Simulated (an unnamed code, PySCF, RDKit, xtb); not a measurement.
# Which structure has the formula LiBNS2?

Task: start from the formula LiBNS2 (odd number of electrons), draw up candidate structures, narrow them down in stages, and characterise the one that lies lowest at 200 K.

The funnel: GFN2-xTB relaxations, single points with a density functional, relaxations at B3LYP-D3(BJ)/def2-SVP, harmonic vibrations, and a last energy at a higher level. All values are calculated.

6 further runs of the same task are left out: 1 that didn't finish, 5 set aside as unsound or not needed.

## Step 1: Drawing up candidates

A program enumerates the bonding patterns with one Lewis structure each (two rings at most, one unusual centre or charged pair), with their diastereomers. O–O, O–halogen and N–halogen bonds and N–N–N chains are not drawn. That gives 68 candidates, of which 1 could not be built in three dimensions.

c013 [Li][N@]1S[S@@]1=[B]; c025 [Li][S@](=S)B=[N]; c039 [Li][N]SB=S; c071 [Li][S@]1(=[B])=NS1; c120 [Li][B]1S[S@@]1=[N]; c125 [Li]/[N]=B\S[S]; c144 [Li][S@]1=B[N@]1[S]; c186 [Li][S@@]1=NS[B]1; c188 [Li][N@+]1([S-])[B]S1; c189 [Li][S]SN=[B]; c191 [Li][B]1[N@]2S[S]12; c196 [Li][N]1S[B]S1; c211 [Li][N]([S])B=S; c217 [Li]/[B]=S(#N)/[S]; c255 [Li][B][S@@]1=NS1; c263 [Li][B]1S[N@]1[S]; c277 [Li][S]1B=NS1; c289 [Li][B]=[N+]([S])[S-]; c309 [Li][S]/B=N\[S]; c315 [Li][B]SS#N; c352 [Li][S@](=S)N=[B]; c362 [Li]/[N]=B/S[S]; c364 [Li][S@](=[N])B=S; c370 [Li][N]SS#B; c371 [Li][S@]12[N]B1S2; c373 [Li][N@]1B2S[S]21; c379 [Li][S][N@]1[B]S1; c381 [Li][S@@]1=NB1[S]; c391 [Li]/[B]=S(#N)\[S]; c416 [Li][S]/N=B\[S]; c417 [Li][N@]1B=[S@@]1[S]; c429 [Li][B]1S[N]S1; c433 [Li][N]1[B]SS1; c437 [Li]/[N]=S(#B)\[S]; c453 [Li][S]SB=[N]; c461 [Li][S]/B=N/[S]; c470 [Li][S]S(=[B])#N; c522 [Li][S][N+](=[B])[S-]; c534 [Li]/[N]=[S@@]1/[B]S1; c539 [Li][B]SN=S; and 27 more.

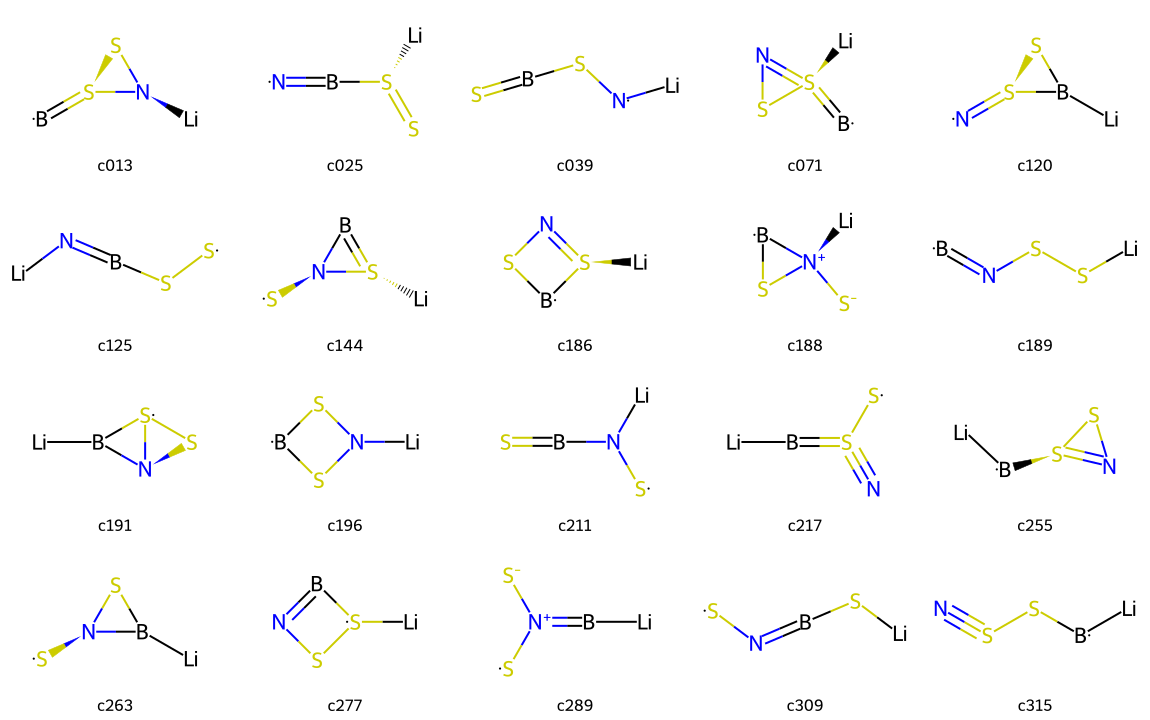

Structural formulas of the candidates (the first 20).

Candidates are built by distance geometry, with a force field where one applies, in up to four conformers (letters a to d). 16 starts with atoms placed at random are added, to find patterns that the rules miss.

## Step 2: Search with GFN2-xTB

All 86 starts are relaxed the same way. One of them, c120a (enumerated, embedded by distance geometry and UFF), in full:

start.xyz

```xyz
5
c120a
B     -0.155994     0.039777     0.546042
Li    -2.240810     0.224297     0.303571
N      2.246297     0.972510    -0.448804
S      1.260275    -1.106066     1.178185
S      1.371623    -0.360984    -0.612562
```

The run is started by

```sh
xtb start.xyz --gfn 2 --opt --uhf 1
```

What it wrote (excerpt; [...] marks lines left out):

```text
* xtb version 6.7.1
[...]
          :  # basis functions                  32          :
[...]
          :  # electrons                        21          :
[...]
          :  Hamiltonian                  GFN2-xTB          :
[...]
          :  net charge                          0          :
          :  unpaired electrons                  1          :
[...]
   *** convergence criteria satisfied after 22 iterations ***
[...]
   *** GEOMETRY OPTIMIZATION CONVERGED AFTER 66 ITERATIONS ***
[...]
   *** convergence criteria satisfied after 3 iterations ***
[...]
         ::                     SUMMARY                     ::
         :::::::::::::::::::::::::::::::::::::::::::::::::::::
         :: total energy             -10.931078272036 Eh    ::
         :: gradient norm              0.000719494986 Eh/a0 ::
         :: HOMO-LUMO gap              2.244452587579 eV    ::
         ::.................................................::
         :: SCC energy               -10.994628358361 Eh    ::
         :: -> isotropic ES            0.084511126170 Eh    ::
         :: -> anisotropic ES         -0.004039267697 Eh    ::
         :: -> anisotropic XC          0.005337144572 Eh    ::
         :: -> dispersion             -0.003883380845 Eh    ::
         :: repulsion energy           0.063550086325 Eh    ::
         :: add. restraining           0.000000000000 Eh    ::
         :: total charge               0.000000000001 e     ::
         :::::::::::::::::::::::::::::::::::::::::::::::::::::
[...]
        11        1.0573           -0.3503187              -9.5327 (HOMO)
        12                         -0.2678366              -7.2882 (LUMO)
[...]
     #   Z          covCN         q      C6AA      α(0)
     1   5          3.435     0.351    16.239     6.712
     2   3          2.265     0.626    31.830    17.064
     3   7          2.464    -0.434    31.432     8.326
     4  16          1.652    -0.513   164.111    21.566
     5  16          1.832    -0.029   142.240    20.074
[...]
     #   Z sym  total        # sym  WBO       # sym  WBO       # sym  WBO
 ---------------------------------------------------------------------------
     1   5      3.434 --     4      1.433     3      1.202     5      0.774
     2   3      0.678 --     3      0.325     4      0.314
     3   7      2.934 --     5      1.341     1      1.202     2      0.325
     4  16      1.988 --     1      1.433     2      0.314     5      0.175
     5  16      2.305 --     3      1.341     1      0.774     4      0.175
 ---------------------------------------------------------------------------
[...]
molecular dipole:
                 x           y           z       tot (Debye)
 q only:       -1.141       1.238      -0.360
   full:       -0.967       1.211      -0.484       4.126
molecular quadrupole (traceless):
[...]
          | TOTAL ENERGY              -10.931078272036 Eh   |
          | GRADIENT NORM               0.000719494986 Eh/α |
          | HOMO-LUMO GAP               2.244452587579 eV   |
           -------------------------------------------------
[...]
```

## Step 3: Distinct minima at GFN2-xTB

85 of the 86 relaxations converged; 67 ended on a minimum already found. 18 distinct structures remain:

| label | start | SMILES after | spin | energy (kcal/mol) | note |
| --- | --- | --- | --- | --- | --- |
| c364a | drawn and random | [S][B][N]1[Li][S]1 ‡ | doublet | 0.0 | bonds changed |
| c816b | drawn | [Li][S][B][N][S] | doublet | 1.3 | bonds changed |
| c949a | drawn | [N]1[S][Li]2[S][B]12 ‡ | doublet | 2.3 | bonds changed |
| c754a | drawn and random | [Li][N][B]S[S] | doublet | 2.9 | bonds changed |
| c941a | drawn and random | [Li][N]B1SS1 | doublet | 8.8 |  |
| c490 | random and drawn | [S]1[Li]2[N]3[S][B]123 ‡ | doublet | 11.4 |  |
| c651a | drawn | [Li][B][N]S[S] | doublet | 29.0 | bonds changed |
| c749a | drawn and random | [B]1[Li]2[S][S][N]12 ‡ | doublet | 29.2 | bonds changed |
| c457 | random and drawn | [Li]1[B]2[S][S][N]12 ‡ | doublet | 41.5 |  |
| c598 | random and drawn | [Li]1[S][S]2[B][N]12 ‡ | doublet | 47.2 |  |
| c405 | random and drawn | [Li]1[S][N]2[S][B]12 ‡ | doublet | 49.4 |  |
| c289a | drawn | [Li][B]1SN1[S] | doublet | 51.2 | bonds changed |
| c603a | drawn and random | [Li]12[S]3[B]4[S]1[N]243 ‡ | doublet | 55.5 | bonds changed |
| c945a | drawn | [S]1[B]23[Li]4[S]2[N]143 ‡ | doublet | 61.7 | bonds changed |
| c429a | drawn | [N]1[S]2[Li]3[B]2[S]13 ‡ | doublet | 69.1 | bonds changed |
| c872 | random and drawn | [S][B][Li]1[N][S]1 ‡ | doublet | 70.4 |  |
| c196a | drawn | [B]1[S]2[Li]3[N]2[S]13 ‡ | doublet | 72.8 | bonds changed |
| c534a | drawn | [Li]1[N][S]2[S][B]12 ‡ | doublet | 75.4 | bonds changed |

‡ marks the bonded skeleton alone, with all bonds drawn single: no Lewis structure was assigned that passes a check against the bond lengths.

GFN2-xTB has no spin polarisation, so it can't rank spin states and is rough for open shells.

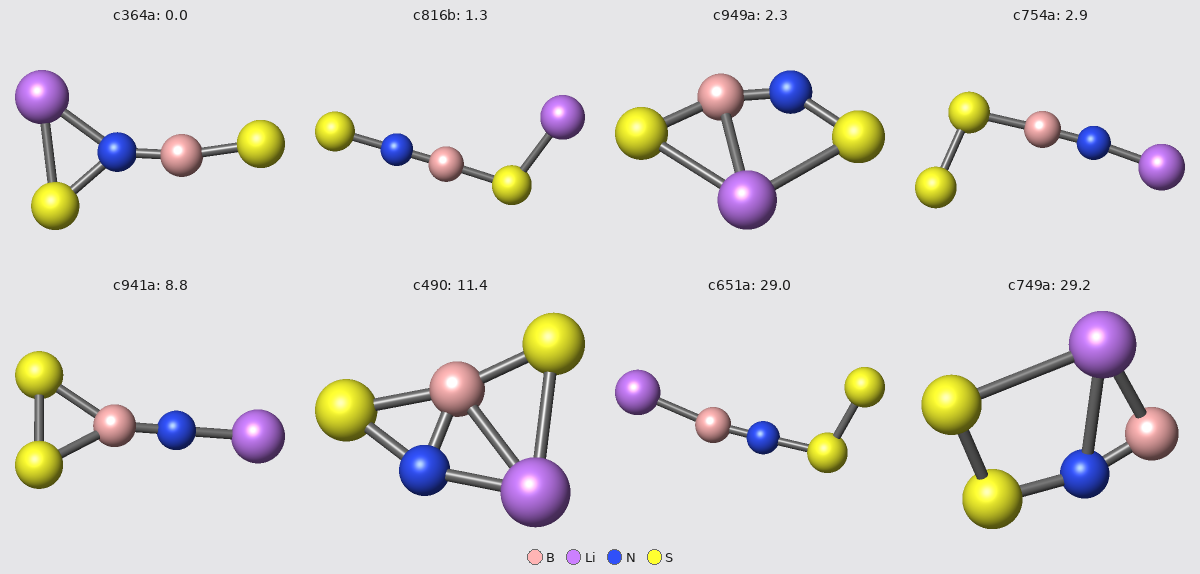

The 8 lowest minima that did not fall apart, with their GFN2-xTB energies in kcal/mol.

## Step 4: Screening with a density functional

A choice of the minima (the low ones first, few conformers of a pattern, up to a cap) and the lowest that fell apart get a single point at r2SCAN-D4/def2-SVP on the tight-binding geometry, and one at HF/STO-3G for comparison. The first, c364a:

input.yaml

```yaml
basis:
  gaussian:
    orbitals: def2-SVP
crystal:
  periodic: [false, false, false]
  atoms:
    - symbol: B
      position_ang: [0.808408, 0.497176, -0.635887]
    - symbol: Li
      position_ang: [0.447071, -0.529265, 2.276446]
    - symbol: N
      position_ang: [0.413628, -0.250533, 0.384646]
    - symbol: S
      position_ang: [-0.518986, -1.635287, 0.584747]
    - symbol: S
      position_ang: [1.446775, 1.597087, -1.675745]
magnetization:
  spin_polarized: true
  initial_magnetization: 1
hamiltonian:
  xc: r2scan
  dispersion: d4
scf:
  lower_state_search: off
```

The run is started by

```sh
dft run input.yaml --threads 1 --pin off --max-ram 2610MiB --events-out events.jsonl --progress --plain --runs-dir runs
```

What it wrote (excerpt; [...] marks lines left out):

```text
Warning: RAYON_NUM_THREADS=1 ignored (pool sized by the plan → 1); use --threads N
Functional definition: r2SCAN
  name "r2SCAN"
[...]
872 factors; their error is unknown
[...]
mean field -24032.15525316 eV, -883.1654159736 hartree, gradient 6.9e-6 eV, S^2 0.756479; 0 other end points of the search recorded, 0 dependent functions left out
reference -24032.15527196 eV, -883.1654166645 hartree; 24, 23 occupied and 49, 50 virtual orbitals, 872 factors
Total energy: -24032.19008300 eV, -883.1666959466 hartree
Checks for a lower state left out: stability, starts, cluster_reference, orbital_swaps, neighbouring_geometries, increment
```

Wall time 4.2 s (1 thread of Arm Neoverse V1, shared host).

Relative energies in kcal/mol, each column from its lowest structure that stays in one piece:

| label | SMILES | spin | GFN2-xTB | HF/STO-3G | r2SCAN-D4/def2-SVP |
| --- | --- | --- | --- | --- | --- |
| c364a | [S][B][N]1[Li][S]1 ‡ | doublet | 0.0 | 0.0 | 0.0 |
| c490 | [S]1[Li]2[N]3[S][B]123 ‡ | doublet | 11.4 | 2.6 | 4.8 |
| c949a | [N]1[S][Li]2[S][B]12 ‡ | doublet | 2.3 | 10.1 | 6.2 |
| c816b | [Li][S][B][N][S] | doublet | 1.3 | 14.6 | 15.9 |
| c754a | [Li][N][B]S[S] | doublet | 2.9 | 21.2 | 25.8 |
| c941a | [Li][N]B1SS1 | doublet | 8.8 | 30.4 | 30.7 |
| c651a | [Li][B][N]S[S] | doublet | 29.0 | 80.5 | 65.9 |
| c749a | [B]1[Li]2[S][S][N]12 ‡ | doublet | 29.2 | 74.0 | 66.7 |

‡ marks the bonded skeleton alone, with all bonds drawn single: no Lewis structure was assigned that passes a check against the bond lengths.

## Step 5: Relaxing the best candidates

4 candidates are relaxed at B3LYP-D3(BJ)/def2-SVP (chosen among the lowest in one piece). The first, c364a:

input.yaml

```yaml
crystal:
  periodic: [false, false, false]
  atoms:
    - {symbol: B, position_ang: [0.808408, 0.497176, -0.635887]}
    - {symbol: Li, position_ang: [0.447071, -0.529265, 2.276446]}
    - {symbol: N, position_ang: [0.413628, -0.250533, 0.384646]}
    - {symbol: S, position_ang: [-0.518986, -1.635287, 0.584747]}
    - {symbol: S, position_ang: [1.446775, 1.597087, -1.675745]}
basis:
  gaussian:
    orbitals: def2-SVP
magnetization:
  spin_polarized: true
  initial_magnetization: 1
hamiltonian:
  xc: {name: B3LYP}
  dispersion: d3bj
relax:
  f_tol: 0.003
```

The run is started by

```sh
dft run input.yaml --threads 1 --pin off --max-ram 2610MiB --events-out events.jsonl --progress --plain --runs-dir runs
```

What it wrote (excerpt; [...] marks lines left out):

```text
Warning: RAYON_NUM_THREADS=1 ignored (pool sized by the plan → 1); use --threads N
[...]
Functional definition: B3LYP
  name "B3LYP"
[...]
807 factors; integrals over basis functions are off by at most 2.3e-4 eV
[...]
mean field -24035.97647466 eV, -883.3058432739 hartree, gradient 2.4e-5 eV, S^2 0.756680; 2 other end points of the search recorded, 0 dependent functions left out
[...]
reference -24035.97674469 eV, -883.3058531970 hartree; 24, 23 occupied and 49, 50 virtual orbitals, 807 factors
relax step   1: F+E_penalty+E_count = -24036.26626450 eV  Δ(F+E_penalty+E_count) = +0.000e0 eV  max|allowed force component| = 1.638e0 eV/Å  Δτ_max = 0.0000 Å  (47 SCF iters, accepted)
[...]
relax step   3: F+E_penalty+E_count = -24036.32785311 eV  Δ(F+E_penalty+E_count) = -1.902e-2 eV  max|allowed force component| = 1.486e-1 eV/Å  Δτ_max = 0.0351 Å  (37 SCF iters, accepted)
[...]
807 factors; integrals over basis functions are off by at most 2.4e-4 eV
[...]
mean field -24036.05478051 eV, -883.3087209606 hartree, gradient 2.2e-5 eV, S^2 0.755773; 3 other end points of the search recorded, 0 dependent functions left out
[...]
reference -24036.05503758 eV, -883.3087304079 hartree; 24, 23 occupied and 49, 50 virtual orbitals, 807 factors
Total energy: -24036.34605676 eV, -883.3194251653 hartree
Atom 0 at     0.854783     0.551005    -0.568327 Å, force     0.000159    -0.000257    -0.000216 eV/Å
Atom 1 at     0.389321    -0.615886     2.296953 Å, force     0.000023    -0.000183    -0.000137 eV/Å
Atom 2 at     0.475028    -0.186241     0.520484 Å, force    -0.000407     0.000147     0.000531 eV/Å
Atom 3 at    -0.492988    -1.578412     0.478309 Å, force     0.000049    -0.000085     0.000167 eV/Å
Atom 4 at     1.370752     1.508711    -1.793212 Å, force     0.000177     0.000378    -0.000345 eV/Å
Dipole moment:    -0.035364    -0.301687     1.454218 e Å
```

Run time: 51 s. Hardware: 1 thread of Arm Neoverse V1, shared host.

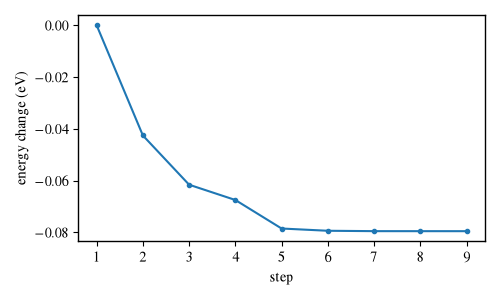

Energy along the run, all evaluated steps.

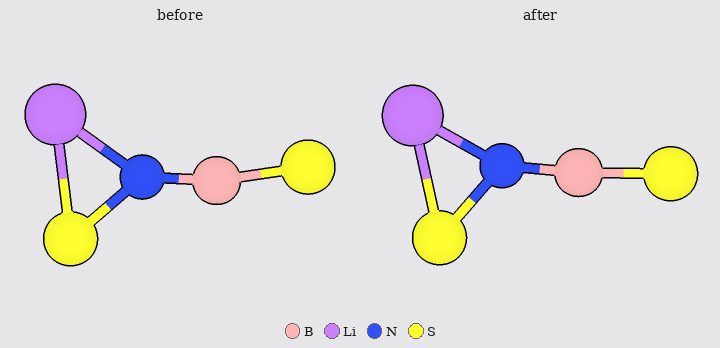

Before and after, at one scale.

After the run. Bond lengths: B1–N3 1.369 Å, Li2–N3 1.830 Å, Li2–S4 2.239 Å, N3–S4 1.696 Å, B1–S5 1.638 Å. Angles: B1–N3–Li2 155.8°, B1–N3–S4 125.5°, Li2–N3–S4 78.7°, N3–B1–S5 175.6°, N3–Li2–S4 48.0°, Li2–S4–N3 53.3°.

## Step 6: After refinement

| label | spin | r2SCAN-D4/def2-SVP (kcal/mol) | B3LYP-D3(BJ)/def2-SVP, relaxed (kcal/mol) | time | note |
| --- | --- | --- | --- | --- | --- |
| c364a | doublet | 0.0 | 0.0 | 51 s |  |
| c949a | doublet | 6.2 | 4.9 | 66 s | rearranged to [S]1[B]2[N]3[S][Li]123 ‡ |
| c816b | doublet | 15.9 | 4.9 | 2.8 min | same minimum as c949a |
| c490 | doublet | 4.8 | 9.0 | 35 s |  |

‡ marks the bonded skeleton alone, with all bonds drawn single: no Lewis structure was assigned that passes a check against the bond lengths.

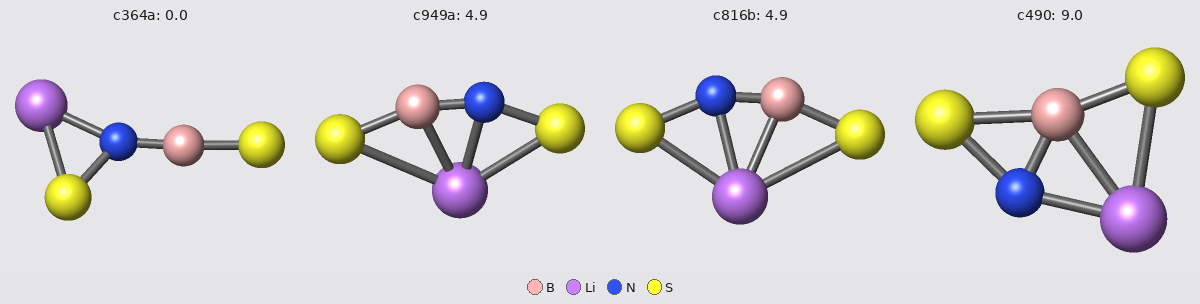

The relaxed structures, with energies at B3LYP-D3(BJ)/def2-SVP in kcal/mol.

## Step 7: Harmonic analysis of the finalists

The lowest few in one piece go on as finalists. Harmonic vibrations at B3LYP-D3(BJ)/def2-SVP test each finalist and give the zero-point energy and the thermal terms. The first, c364a:

input.yaml

```yaml
crystal:
  periodic: [false, false, false]
  atoms:
    - {symbol: B, position_ang: [0.854783, 0.551005, -0.568327]}
    - {symbol: Li, position_ang: [0.389321, -0.615886, 2.296953]}
    - {symbol: N, position_ang: [0.475028, -0.186241, 0.520484]}
    - {symbol: S, position_ang: [-0.492988, -1.578412, 0.478309]}
    - {symbol: S, position_ang: [1.370752, 1.508711, -1.793212]}
basis:
  gaussian:
    orbitals: def2-SVP
magnetization:
  spin_polarized: true
  initial_magnetization: 1
hamiltonian:
  xc: {name: B3LYP}
  dispersion: d3bj
scf:
  lower_state_search: "off"
phonons: {}
```

The run is started by

```sh
dft run input.yaml --threads 1 --pin off --max-ram 2610MiB --events-out events.jsonl --progress --plain --runs-dir runs
```

What it wrote (excerpt; [...] marks lines left out):

```text
Warning: RAYON_NUM_THREADS=1 ignored (pool sized by the plan → 1); use --threads N
[... 2 set-up lines as earlier in the session ...]
[...]
808 factors; integrals over basis functions are off by at most 2.4e-4 eV
[...]
mean field -24036.05477800 eV, -883.3087208685 hartree, gradient 2.2e-6 eV, S^2 0.755773; 0 other end points of the search recorded, 0 dependent functions left out
[...]
reference -24036.05503503 eV, -883.3087303140 hartree; 24, 23 occupied and 49, 50 virtual orbitals, 808 factors
[...]
808 factors; integrals over basis functions are off by at most 2.4e-4 eV
mean field -24036.05473223 eV, -883.3087191865 hartree, gradient 2.4e-6 eV, S^2 0.755764; 0 other end points of the search recorded, 0 dependent functions left out
[...]
reference -24036.05498926 eV, -883.3087286320 hartree; 24, 23 occupied and 49, 50 virtual orbitals, 808 factors
[...]
808 factors; integrals over basis functions are off by at most 2.4e-4 eV
[...]
mean field -24036.05479476 eV, -883.3087214845 hartree, gradient 1.8e-6 eV, S^2 0.755789; 0 other end points of the search recorded, 0 dependent functions left out
[...]
reference -24036.05505176 eV, -883.3087309289 hartree; 24, 23 occupied and 49, 50 virtual orbitals, 808 factors
Total energy: -24036.34605422 eV, -883.3194250720 hartree
Atom 0 at     0.854783     0.551005    -0.568327 Å, force     0.000185    -0.000216    -0.000248 eV/Å
Atom 1 at     0.389321    -0.615886     2.296953 Å, force    -0.000003    -0.000220    -0.000144 eV/Å
Atom 2 at     0.475028    -0.186241     0.520484 Å, force    -0.000404     0.000146     0.000554 eV/Å
Atom 3 at    -0.492988    -1.578412     0.478309 Å, force     0.000067    -0.000060     0.000183 eV/Å
Atom 4 at     1.370752     1.508711    -1.793212 Å, force     0.000155     0.000350    -0.000346 eV/Å
Dipole moment:    -0.035365    -0.301688     1.454219 e Å
Vibrations: 98.91 134.51 336.43 432.58 452.26 566.74 687.44 957.84 1575.65 cm⁻¹, zero-point energy 0.324985 eV
Checks for a lower state left out: stability, starts, cluster_reference, orbital_swaps, neighbouring_geometries, increment
```

It took 86 s on 1 thread of Arm Neoverse V1, shared host.

## Step 8: Zero-point energy and free-energy terms

At 200 K and 1 atm, ideal gas, rigid rotor and harmonic oscillator:

| label | SMILES | spin | point group | lowest mode (cm⁻¹) | zero-point (kcal/mol) | G − E (kcal/mol) |
| --- | --- | --- | --- | --- | --- | --- |
| c364a | [S][B][N]1[Li][S]1 ‡ | doublet | Cs | 99 | 7.5 | -4.4 |
| c949a | [S]1[B]2[N]3[S][Li]123 ‡ | doublet | Cs | 102 | 7.4 | -4.4 |
| c490 | [S]1[Li]2[N]3[S][B]123 ‡ | doublet | Cs | 140 | 7.2 | -4.3 |

‡ marks the bonded skeleton alone, with all bonds drawn single: no Lewis structure was assigned that passes a check against the bond lengths.

## Step 9: Last filter: a higher level

Each finalist gets a single point at CCSD(T)/def2-SVP + MP2/def2-TZVPP - MP2/def2-SVP.

c364a, CCSD(T)/def2-SVP:

input.yaml: that of step 7 with these lines changed.

```diff
@@ -9,12 +9,5 @@
 basis:
-  gaussian:
-    orbitals: def2-SVP
-magnetization:
-  spin_polarized: true
-  initial_magnetization: 1
-hamiltonian:
-  xc: {name: B3LYP}
-  dispersion: d3bj
-scf:
-  lower_state_search: "off"
-phonons: {}
+  gaussian: {orbitals: def2-SVP}
+magnetization: {spin_polarized: true, initial_magnetization: 1}
+correlation: {method: ccsd_t, frozen_orbitals: {"N": 1, Li: 0, B: 1, S: 5}}
+scf: {omitted_lower_state_checks: [cluster_reference]}
```

The run is started by

```sh
dft run input.yaml --threads 1 --pin off --max-ram 2610MiB --events-out events.jsonl --progress --plain --runs-dir runs
```

What it wrote (excerpt; [...] marks lines left out):

```text
Warning: RAYON_NUM_THREADS=1 ignored (pool sized by the plan → 1); use --threads N
Functional definition: HF
  name "HF"
[...]
731 factors; integrals over basis functions are off by at most 1.3e-3 eV
[...]
mean field -23984.25660962 eV, -881.4051732905 hartree, gradient 3.5e-6 eV, S^2 0.771427; 5 other end points of the search recorded, 0 dependent functions left out
12 core orbitals not correlated: weight in the atoms' cores, before any rotation towards them, 1.000 or more for the frozen orbitals, at most 0.000 for the correlated occupied ones
reference -23984.25660962 eV, -881.4051732905 hartree; 12, 11 occupied and 49, 50 virtual orbitals, 731 factors
second order -13.06359313 eV of doubles, -0.00000000 eV of singles
cycle   1  -13.29535418 eV  change   -2.3e-1 eV  update   1.2e-1
[...]
cycle  13  -13.83657020 eV  change   -6.7e-6 eV  update   7.4e-6
perturbative correction -0.58598471 eV, -0.0215345410 hartree
Total energy: -23998.67916453 eV, -881.9351924076 hartree
Checks for a lower state left out: cluster_reference
```

It took 12 s on 1 thread of Arm Neoverse V1, shared host.

[end of part 1 of 2]
